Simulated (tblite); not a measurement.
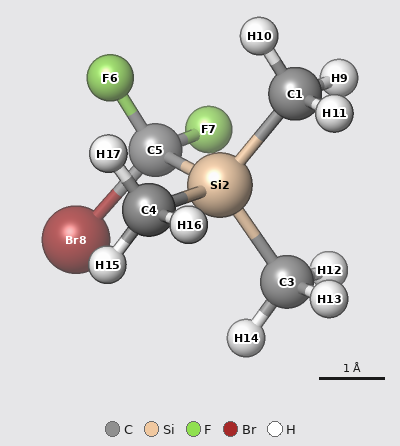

Fig. 1: The structure as given in the input (ball-and-stick view, seen at a tilt; atoms are numbered from 1 in the order of the input). Bond lengths as drawn: Br–C 1.93 Å, C–F 1.35 Å, C–H 1.08 to 1.10 Å and C–Si 1.86 to 1.90 Å.

## C4H9BrF2Si: geometry relaxation

C4H9BrF2Si (TMS-CBrF2), computed with GFN2-xTB geometry optimisation, gas phase (tblite 0.8.0).

Input file
```
{"job": {"xc": "GFN2-xTB", "basis": "xTB", "kind": "relax"}, "charge": 0, "multiplicity": 1}
C      0.780000     1.197800     1.240100
Si    -0.000700    -0.003500    -0.000600
C     -1.786800     0.479200    -0.235900
C      0.914200     0.184700    -1.636400
C      0.145500    -1.731400     0.673600
F      1.449200    -2.029400     0.881900
F     -0.473600    -1.808200     1.868600
Br    -0.617300    -3.023400    -0.547200
H      0.260800     1.139400     2.205100
H      1.823800     0.964200     1.403000
H      0.693200     2.224500     0.866600
H     -2.359200     0.369600     0.696100
H     -1.871800     1.527400    -0.551300
H     -2.265700    -0.143200    -1.003900
H      0.458300    -0.441800    -2.398400
H      0.878200     1.217400    -1.956400
H      1.964800    -0.111000    -1.514600
```

The first line tells a small driver script what to run in tblite; the rest is the geometry in Å.

Machine: 1 CPU thread, shared host.

Launch command:
```bash
OMP_NUM_THREADS=1 python <driver script> task.json out
```

The program's output
```
step      E/eV     max force
  0    -772.88321    2.405
  1    -772.98139    1.066
  2    -773.02898    0.353
  3    -773.04967    0.301
  4    -773.06887    0.433
  5    -773.08486    0.393
  6    -773.09804    0.384
  7    -773.10786    0.307
  8    -773.11391    0.190
  9    -773.11660    0.152
 10    -773.11781    0.105
 11    -773.11876    0.122
 12    -773.12025    0.117
 13    -773.12286    0.141
 14    -773.12685    0.161
 15    -773.13141    0.211
 16    -773.13511    0.189
 17    -773.13760    0.123
 18    -773.13887    0.085
 19    -773.13951    0.083
 20    -773.14008    0.103
 21    -773.14063    0.092
 22    -773.14121    0.092
 23    -773.14168    0.047
 24    -773.14201    0.038
 25    -773.14201    0.038
 26    -773.14214    0.033
 27    -773.14245    0.035
 28    -773.14249    0.033
 29    -773.14261    0.018
 30    -773.14265    0.020
 31    -773.14270    0.019
 32    -773.14275    0.016
 33    -773.14278    0.009
 34    -773.14279    0.008
 35    -773.14280    0.008
 36    -773.14280    0.004
 37    -773.14281    0.004
```

Trajectory as extended XYZ (Å, eV, eV/Å), 12 frames, from step=0 to step=37
```
17
Properties=species:S:1:pos:R:3:forces:R:3 step=0 energy=-772.88321
C     0.7800    1.1978    1.2401   -0.2990   0.0590   0.3310
Si   -0.0007   -0.0035   -0.0006    0.2650   2.3100  -0.6130
C    -1.7868    0.4792   -0.2359   -1.0600   0.0220  -0.0500
C     0.9142    0.1847   -1.6364    0.4010  -0.4910   0.0240
C     0.1455   -1.7314    0.6736    0.3520  -0.4690   0.5220
F     1.4492   -2.0294    0.8819   -0.0770  -0.3880   0.1560
F    -0.4736   -1.8082    1.8686    0.0300  -0.4420   0.1500
Br   -0.6173   -3.0234   -0.5472   -0.1390  -0.4990  -0.1180
H     0.2608    1.1394    2.2051    0.2450   0.1290  -0.2250
H     1.8238    0.9642    1.4030    0.1310   0.1230   0.0920
H     0.6932    2.2245    0.8666    0.0940  -0.3870   0.1830
H    -2.3592    0.3696    0.6961    0.0840   0.0390  -0.3670
H    -1.8718    1.5274   -0.5513    0.0490  -0.4430   0.1100
H    -2.2657   -0.1432   -1.0039    0.0150   0.2570   0.2720
H     0.4583   -0.4418   -2.3984    0.1640   0.0740  -0.1360
H     0.8782    1.2174   -1.9564    0.0410  -0.0180  -0.0810
H     1.9648   -0.1110   -1.5146   -0.2970   0.1240  -0.2510
17
Properties=species:S:1:pos:R:3:forces:R:3 step=3 energy=-773.04967
C     0.7813    1.2046    1.2568    0.1030   0.0760   0.0780
Si   -0.0002    0.0817   -0.0213   -0.0630  -0.2250   0.0610
C    -1.8206    0.4811   -0.2383    0.0410   0.0020   0.0000
C     0.9268    0.1751   -1.6461   -0.0020   0.0620  -0.0970
C     0.1570   -1.7254    0.6868    0.0030   0.2010  -0.0040
F     1.4486   -2.0565    0.8941   -0.1190  -0.1640   0.0790
F    -0.4701   -1.8372    1.8780    0.1110  -0.1970  -0.0770
Br   -0.6239   -3.0518   -0.5512    0.0180  -0.0890   0.0770
H     0.2687    1.1467    2.2056   -0.0040   0.0620   0.2160
H     1.8274    0.9726    1.4092    0.1170   0.0560   0.1020
H     0.7000    2.2138    0.8790    0.1060   0.2370   0.1450
H    -2.3655    0.3700    0.6876   -0.2090  -0.0230   0.0890
H    -1.8777    1.5141   -0.5492   -0.2490   0.1530  -0.0730
H    -2.2747   -0.1370   -0.9985   -0.2080  -0.0660  -0.0850
H     0.4681   -0.4406   -2.4086    0.0690  -0.0570  -0.1470
H     0.8844    1.2099   -1.9645    0.1320   0.0190  -0.2350
H     1.9633   -0.1091   -1.5293    0.1540  -0.0490  -0.1290
17
Properties=species:S:1:pos:R:3:forces:R:3 step=6 energy=-773.09804
C     0.7930    1.2196    1.2764   -0.0490   0.0280  -0.0220
Si   -0.0039    0.1034   -0.0251    0.0830  -0.1570   0.0480
C    -1.8408    0.4842   -0.2406   -0.0480   0.0190  -0.0090
C     0.9358    0.1763   -1.6644    0.0300  -0.0090   0.0090
C     0.1631   -1.7092    0.6933   -0.0610  -0.3750  -0.0540
F     1.4355   -2.0909    0.9095    0.0770   0.0950  -0.0770
F    -0.4568   -1.8767    1.8755   -0.0960   0.1080   0.0350
Br   -0.6246   -3.0766   -0.5428    0.0430   0.1390   0.0450
H     0.2764    1.1601    2.2316    0.1060   0.0370  -0.0190
H     1.8430    0.9858    1.4276   -0.0350   0.0320   0.0710
H     0.7198    2.2382    0.9095    0.0880   0.0900   0.1670
H    -2.3949    0.3678    0.6892   -0.0100   0.0080  -0.1100
H    -1.9171    1.5218   -0.5562   -0.1900  -0.0550   0.0080
H    -2.3057   -0.1389   -1.0021   -0.0090   0.0520   0.0900
H     0.4844   -0.4462   -2.4324    0.0480   0.0090   0.0190
H     0.9070    1.2069   -2.0029    0.0870  -0.0170  -0.1590
H     1.9788   -0.1137   -1.5559   -0.0640  -0.0020  -0.0440
17
Properties=species:S:1:pos:R:3:forces:R:3 step=10 energy=-773.11781
C     0.7956    1.2280    1.2817    0.0090  -0.0040   0.0010
Si   -0.0003    0.1004   -0.0230   -0.0100   0.0620  -0.0200
C    -1.8481    0.4860   -0.2417    0.0210  -0.0150   0.0060
C     0.9406    0.1774   -1.6716   -0.0030  -0.0080   0.0050
C     0.1588   -1.7327    0.6897    0.0080   0.1050   0.0050
F     1.4400   -2.0958    0.9065   -0.0130   0.0310  -0.0380
F    -0.4629   -1.8814    1.8781   -0.0130   0.0360  -0.0310
Br   -0.6215   -3.0746   -0.5368   -0.0160  -0.0150  -0.0380
H     0.2906    1.1690    2.2415   -0.0010  -0.0210   0.0060
H     1.8441    0.9944    1.4433   -0.0020  -0.0240   0.0070
H     0.7381    2.2577    0.9421    0.0160   0.0100   0.0390
H    -2.4091    0.3668    0.6808    0.0170  -0.0210   0.0240
H    -1.9557    1.5193   -0.5584   -0.0370  -0.0110   0.0020
H    -2.3199   -0.1370   -0.9958    0.0280  -0.0420  -0.0030
H     0.4953   -0.4489   -2.4394   -0.0250  -0.0300   0.0310
H     0.9264    1.2008   -2.0363    0.0150  -0.0270  -0.0250
H     1.9811   -0.1174   -1.5705    0.0060  -0.0240   0.0320
17
Properties=species:S:1:pos:R:3:forces:R:3 step=13 energy=-773.12286
C     0.7978    1.2300    1.2840    0.0230   0.0450   0.0620
Si   -0.0005    0.1199   -0.0284    0.0210  -0.1310   0.0470
C    -1.8479    0.4830   -0.2408   -0.0830   0.0230  -0.0080
C     0.9422    0.1747   -1.6723    0.0240  -0.0030  -0.0310
C     0.1579   -1.7200    0.6875   -0.0310   0.0590  -0.0940
F     1.4406   -2.0866    0.8947   -0.1030   0.0570   0.0230
F    -0.4701   -1.8704    1.8728    0.0840   0.0320  -0.0780
Br   -0.6242   -3.0747   -0.5450    0.0210   0.0820   0.0310
H     0.2959    1.1658    2.2433   -0.0610  -0.0460   0.0520
H     1.8424    0.9904    1.4494    0.0730  -0.0500  -0.0160
H     0.7479    2.2641    0.9629    0.0110   0.0650  -0.0130
H    -2.4066    0.3608    0.6820    0.0160  -0.0490   0.0530
H    -1.9769    1.5126   -0.5576   -0.0180   0.0420  -0.0240
H    -2.3146   -0.1463   -0.9923    0.0250  -0.0630  -0.0120
H     0.4922   -0.4573   -2.4316   -0.0220  -0.0550   0.0130
H     0.9362    1.1909   -2.0526    0.0130   0.0310  -0.0350
H     1.9808   -0.1246   -1.5658    0.0080  -0.0360   0.0300
17
Properties=species:S:1:pos:R:3:forces:R:3 step=16 energy=-773.13511
C     0.8079    1.2414    1.2998    0.0160   0.0010   0.0740
Si    0.0011    0.1584   -0.0363   -0.0090   0.0790   0.0160
C    -1.8567    0.4771   -0.2391   -0.0600   0.0150   0.0010
C     0.9492    0.1666   -1.6778    0.0000  -0.0070  -0.0110
C     0.1480   -1.6774    0.6621   -0.0570  -0.1210  -0.1330
F     1.4284   -2.0462    0.8627   -0.0100   0.0400   0.0830
F    -0.4794   -1.8282    1.8449    0.0690   0.0110  -0.0040
Br   -0.6284   -3.0560   -0.5645    0.0220   0.1650   0.0560
H     0.3009    1.1475    2.2557   -0.0530  -0.0270   0.0210
H     1.8469    0.9699    1.4639    0.0320   0.0020  -0.0370
H     0.7787    2.2911    1.0222    0.0080  -0.0480  -0.0390
H    -2.3953    0.3339    0.6940   -0.0010  -0.0510   0.0010
H    -2.0416    1.4980   -0.5591    0.0270  -0.0050  -0.0270
H    -2.2934   -0.1846   -0.9830   -0.0150  -0.0010   0.0300
H     0.4797   -0.4915   -2.4044    0.0530  -0.0210  -0.0080
H     0.9667    1.1647   -2.1050    0.0030  -0.0100   0.0090
H     1.9802   -0.1527   -1.5461   -0.0260  -0.0220  -0.0330
17
Properties=species:S:1:pos:R:3:forces:R:3 step=20 energy=-773.14008
C     0.8113    1.2415    1.3097   -0.0070  -0.0170  -0.0090
Si    0.0000    0.1759   -0.0373    0.0030  -0.0500   0.0000
C    -1.8617    0.4761   -0.2377    0.0030  -0.0030   0.0010
C     0.9498    0.1636   -1.6787    0.0010  -0.0020  -0.0070
C     0.1428   -1.6707    0.6460    0.0440   0.0710   0.0610
F     1.4255   -2.0304    0.8616    0.0190   0.0070  -0.0060
F    -0.4764   -1.8151    1.8364   -0.0170   0.0010   0.0000
Br   -0.6292   -3.0326   -0.5668   -0.0210   0.0410  -0.0340
H     0.2966    1.1393    2.2614    0.0100  -0.0030   0.0070
H     1.8509    0.9645    1.4639   -0.0050  -0.0010   0.0100
H     0.7871    2.2911    1.0328   -0.0010  -0.0190   0.0010
H    -2.3927    0.3209    0.6978   -0.0160  -0.0010  -0.0040
H    -2.0554    1.4935   -0.5625   -0.0120  -0.0090   0.0000
H    -2.2901   -0.1953   -0.9774   -0.0230   0.0050   0.0070
H     0.4822   -0.5035   -2.3982    0.0170  -0.0040  -0.0140
H     0.9747    1.1563   -2.1170    0.0030  -0.0070  -0.0060
H     1.9776   -0.1631   -1.5439    0.0020  -0.0060  -0.0070
17
Properties=species:S:1:pos:R:3:forces:R:3 step=23 energy=-773.14168
C     0.8120    1.2378    1.3139    0.0060   0.0150  -0.0030
Si   -0.0005    0.1836   -0.0396    0.0060  -0.0460  -0.0050
C    -1.8638    0.4738   -0.2363   -0.0320  -0.0090  -0.0070
C     0.9504    0.1605   -1.6800    0.0230  -0.0130  -0.0260
C     0.1470   -1.6561    0.6471   -0.0040  -0.0070   0.0090
F     1.4286   -2.0197    0.8594   -0.0110   0.0010   0.0150
F    -0.4788   -1.8066    1.8326    0.0230   0.0050   0.0200
Br   -0.6335   -3.0109   -0.5752    0.0060   0.0410  -0.0190
H     0.2971    1.1341    2.2655    0.0100  -0.0100  -0.0030
H     1.8516    0.9613    1.4666    0.0030  -0.0290   0.0140
H     0.7930    2.2877    1.0418   -0.0160   0.0280  -0.0030
H    -2.3942    0.3129    0.6986    0.0000   0.0200   0.0130
H    -2.0679    1.4880   -0.5642   -0.0040   0.0050   0.0140
H    -2.2924   -0.2010   -0.9721   -0.0050  -0.0130  -0.0190
H     0.4870   -0.5117   -2.3969   -0.0220  -0.0040  -0.0150
H     0.9810    1.1488   -2.1268   -0.0040   0.0110  -0.0060
H     1.9764   -0.1705   -1.5441    0.0230   0.0050   0.0200
17
Properties=species:S:1:pos:R:3:forces:R:3 step=26 energy=-773.14214
C     0.8121    1.2372    1.3141    0.0040   0.0100  -0.0090
Si   -0.0005    0.1821   -0.0400   -0.0020   0.0040  -0.0100
C    -1.8649    0.4731   -0.2364   -0.0130  -0.0090  -0.0060
C     0.9511    0.1596   -1.6811    0.0110  -0.0090  -0.0130
C     0.1480   -1.6543    0.6485   -0.0110  -0.0160   0.0010
F     1.4293   -2.0182    0.8602   -0.0060  -0.0070   0.0160
F    -0.4782   -1.8054    1.8333    0.0210   0.0000   0.0260
Br   -0.6341   -3.0048   -0.5774    0.0080   0.0280  -0.0160
H     0.2975    1.1330    2.2659    0.0080  -0.0080  -0.0080
H     1.8517    0.9598    1.4674   -0.0040  -0.0220   0.0080
H     0.7927    2.2874    1.0421   -0.0130   0.0160   0.0000
H    -2.3948    0.3127    0.6990    0.0010   0.0170   0.0100
H    -2.0691    1.4874   -0.5640    0.0000   0.0000   0.0130
H    -2.2937   -0.2019   -0.9721   -0.0050  -0.0100  -0.0160
H     0.4874   -0.5128   -2.3979   -0.0150   0.0000  -0.0120
H     0.9815    1.1482   -2.1278   -0.0030   0.0000  -0.0010
H     1.9771   -0.1712   -1.5438    0.0180   0.0060   0.0140
17
Properties=species:S:1:pos:R:3:forces:R:3 step=30 energy=-773.14265
C     0.8121    1.2382    1.3117   -0.0040  -0.0040   0.0020
Si   -0.0009    0.1815   -0.0416   -0.0020   0.0080   0.0010
C    -1.8661    0.4715   -0.2372    0.0000   0.0040   0.0020
C     0.9522    0.1582   -1.6824   -0.0030   0.0020   0.0020
C     0.1479   -1.6538    0.6515    0.0040  -0.0110   0.0020
F     1.4284   -2.0203    0.8629    0.0110   0.0000   0.0030
F    -0.4749   -1.8062    1.8379   -0.0050  -0.0020   0.0040
Br   -0.6331   -2.9986   -0.5813   -0.0010   0.0200   0.0010
H     0.2985    1.1313    2.2636   -0.0100  -0.0030  -0.0010
H     1.8502    0.9562    1.4680    0.0000   0.0040  -0.0110
H     0.7912    2.2894    1.0427    0.0060  -0.0060   0.0000
H    -2.3944    0.3155    0.7001    0.0000  -0.0080  -0.0010
H    -2.0695    1.4870   -0.5619    0.0010   0.0010  -0.0070
H    -2.2956   -0.2028   -0.9738   -0.0060   0.0030   0.0080
H     0.4865   -0.5124   -2.4000    0.0100  -0.0050  -0.0020
H     0.9814    1.1473   -2.1282    0.0010   0.0030  -0.0010
H     1.9791   -0.1700   -1.5421   -0.0030  -0.0040  -0.0040
17
Properties=species:S:1:pos:R:3:forces:R:3 step=33 energy=-773.14278
C     0.8113    1.2376    1.3109    0.0020   0.0020   0.0060
Si   -0.0014    0.1815   -0.0418    0.0010  -0.0050  -0.0010
C    -1.8663    0.4716   -0.2371   -0.0060   0.0010   0.0010
C     0.9520    0.1580   -1.6823    0.0050  -0.0010  -0.0070
C     0.1493   -1.6533    0.6543   -0.0010  -0.0010  -0.0080
F     1.4296   -2.0215    0.8645   -0.0010   0.0040   0.0060
F    -0.4743   -1.8072    1.8402    0.0050  -0.0020  -0.0060
Br   -0.6331   -2.9924   -0.5832   -0.0020   0.0070   0.0040
H     0.2970    1.1299    2.2623   -0.0050  -0.0020   0.0040
H     1.8493    0.9554    1.4659    0.0040  -0.0020  -0.0020
H     0.7919    2.2889    1.0432    0.0000   0.0020  -0.0030
H    -2.3942    0.3151    0.7001   -0.0010  -0.0020   0.0060
H    -2.0697    1.4868   -0.5624    0.0010   0.0050  -0.0030
H    -2.2976   -0.2023   -0.9727   -0.0020  -0.0040  -0.0010
H     0.4887   -0.5128   -2.4010   -0.0010  -0.0050   0.0000
H     0.9818    1.1469   -2.1284   -0.0020   0.0050   0.0010
H     1.9788   -0.1700   -1.5423    0.0030  -0.0030   0.0040
17
Properties=species:S:1:pos:R:3:forces:R:3 step=37 energy=-773.14281
C     0.8113    1.2375    1.3112   -0.0010  -0.0010  -0.0010
Si   -0.0014    0.1813   -0.0420   -0.0010   0.0040  -0.0010
C    -1.8668    0.4716   -0.2369    0.0010  -0.0010   0.0010
C     0.9523    0.1579   -1.6828    0.0000  -0.0010   0.0020
C     0.1496   -1.6531    0.6540    0.0010   0.0010  -0.0010
F     1.4298   -2.0212    0.8652    0.0020   0.0020  -0.0010
F    -0.4739   -1.8075    1.8399   -0.0020   0.0010  -0.0010
Br   -0.6335   -2.9909   -0.5833   -0.0020   0.0000  -0.0020
H     0.2965    1.1296    2.2624    0.0020   0.0000  -0.0010
H     1.8495    0.9552    1.4655   -0.0020   0.0000   0.0010
H     0.7919    2.2889    1.0430   -0.0010  -0.0020   0.0000
H    -2.3943    0.3150    0.7007    0.0010   0.0020   0.0000
H    -2.0696    1.4870   -0.5627    0.0000  -0.0020   0.0010
H    -2.2981   -0.2026   -0.9725   -0.0010   0.0000   0.0020
H     0.4890   -0.5135   -2.4012    0.0020  -0.0010   0.0000
H     0.9816    1.1472   -2.1284    0.0000  -0.0020   0.0000
H     1.9791   -0.1703   -1.5420    0.0000   0.0010   0.0010
```

Results in brief

```tsv
quantity	value
outcome	converged
total energy	−773.1428 eV
peak memory	0.18 GiB
```

Time and hardware: the GFN2-xTB geometry optimisation behind this (17 atoms in its input) needed 0.26 s of wall time on one thread of AMD EPYC 9R45. The machine was shared with other jobs, which can slow a run.
